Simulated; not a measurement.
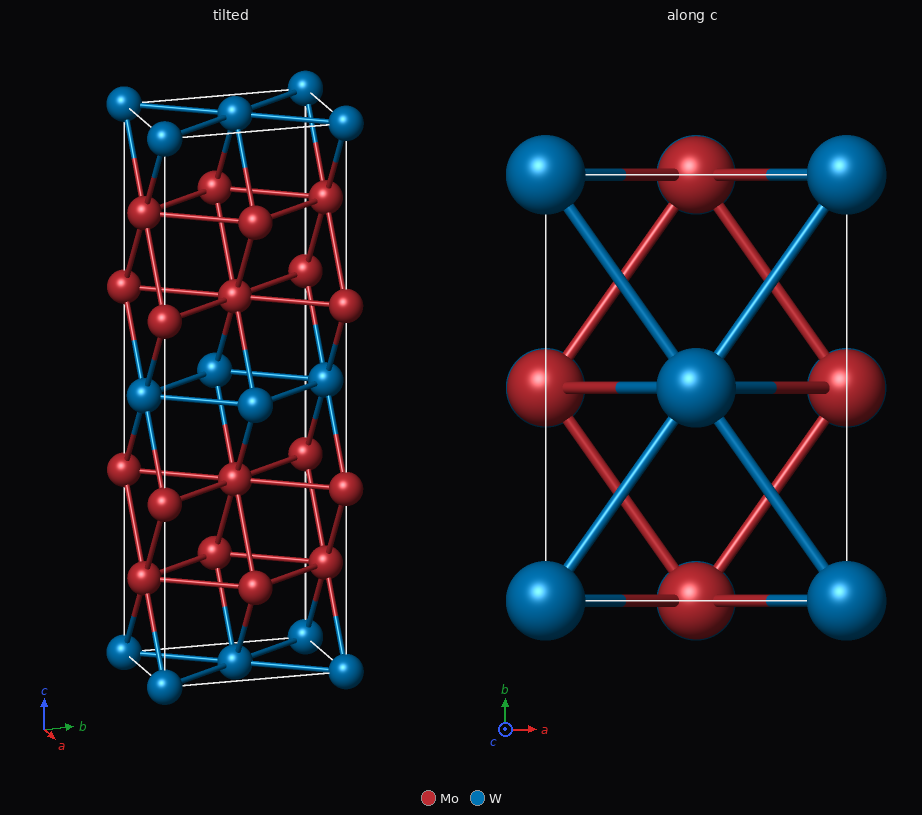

Structure drawing (ball-and-stick), viewed slightly off an axis and along the c axis. The conventional unit cell is outlined; an atom on or near a face, edge or corner is repeated at each equivalent position.

Mo₂W, space group Fmmm (No. 69), a = 3.169 Å, b = 4.484 Å, c = 13.434 Å, α = 90.00°, β = 90.00°, γ = 90.00°. Source of the structure: a structure type filled with these elements by a generator (whether the compound takes this form wasn't checked). Earlier steps of the study may have refined or changed the cell and positions. A calculation with the program used it as input.

This one geometry was computed with an electronic-structure code (DFT, plane waves, PAW) at four levels of theory: PBE with spin-orbit coupling, r2SCAN, PBE and LDA.

Question: Which level gives the highest pressure at this volume, and what does that say about its equilibrium volume?

Answer: Highest: PBE with spin-orbit coupling (0.1 GPa) and PBE (0.0 GPa), which points to the largest equilibrium volume. Lowest, with the smallest volume: LDA (-13.0 GPa). Levels within 0.5 GPa of each other can't be told apart.

Question: How does the band gap change with the level of theory?

Answer: All levels give a metal.

Question: Collect the results in a table.

Answer:
| level | cutoff (eV) | k-mesh of the run's cell | gap (eV) | pressure (GPa) |
| --- | --- | --- | --- | --- |
| PBE with spin-orbit coupling | 420 | 18×18×18 | metal | 0.1 |
| r2SCAN | 500 | 18×18×18 | metal | -3.1 |
| PBE | 420 | 18×18×18 | metal | 0.0 |
| LDA | 420 | 18×18×18 | metal | -13.0 |

Gaps are taken on the k-mesh, the band path or extra points of each run.

Wall-clock times with 3 atoms in the input: PBE single point, 1.7 min; LDA single point, 1.7 min; r2SCAN single point, 3.4 min; PBE single point with spin-orbit coupling, 5.4 min. They ran on one thread of Intel Xeon Platinum 8488C (Sapphire Rapids). Launch command: `dft run input.yaml --threads 1 --pin off --max-ram 2560MiB --backend cpu --events-out ev --progress --plain --runs-dir out`. This isn't a like-for-like benchmark. The hosts were shared with other jobs. The program was a development build.
